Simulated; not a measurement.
# A ladder of methods for AlF3 (SMILES [F][Al]([F])[F])

The species is AlF3 (4 atoms), meant as a singlet with charge 0. SMILES: `[F][Al]([F])[F]`. Geometry: a GFN2-xTB relaxation, a rough one for these elements and not checked as a minimum.

Quantity: the electronic atomisation energy, in eV. The values are calculated. Electronic energies at fixed atoms, without zero-point motion or spin-orbit coupling.

| level | kind | program | value (eV) | CPU time (all runs) |
| --- | --- | --- | --- | --- |
| HF/STO-3G | Hartree–Fock | unnamed code | 11.69 | 0.18 s |
| SVWN5/STO-3G | LDA | unnamed code | 20.72 | 1.3 s |
| BLYP/STO-3G | GGA | unnamed code | 18.27 | 2.1 s |
| r2SCAN/STO-3G | meta-GGA | unnamed code | 17.78 | 5.2 s |
| B3LYP/STO-3G | global hybrid | unnamed code | 17.31 | 1.9 s |
| r2SCAN0/STO-3G | hybrid meta-GGA | unnamed code | 16.56 | 5 s |
| HSE06/STO-3G | range-separated hybrid | unnamed code | 17.04 | 2.4 s |
| wB97X/STO-3G | range-separated hybrid | unnamed code | 16.82 | 8.4 s |
| RPA@PBE/STO-3G | RPA | unnamed code | 11.50 | 3.2 s |
| CCSDT(Q)/STO-3G | coupled cluster or CI | unnamed code | 13.48 | 1.4 s |

The values span 11.50 to 20.72 eV. All rows use very small basis sets, so even the best lies far from the true value. CPU times are rough (shared hosts): they show what a rung costs within a factor of a few.

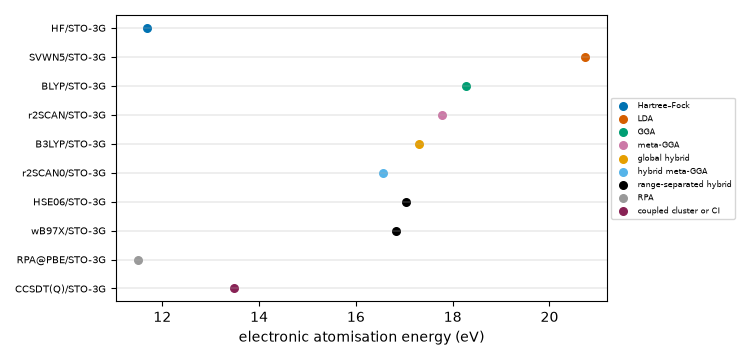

The values of the table, level by level.

Hardware used for the timed runs behind this: one thread of Arm Neoverse V1. The machines were shared with other jobs. The program was a development build.
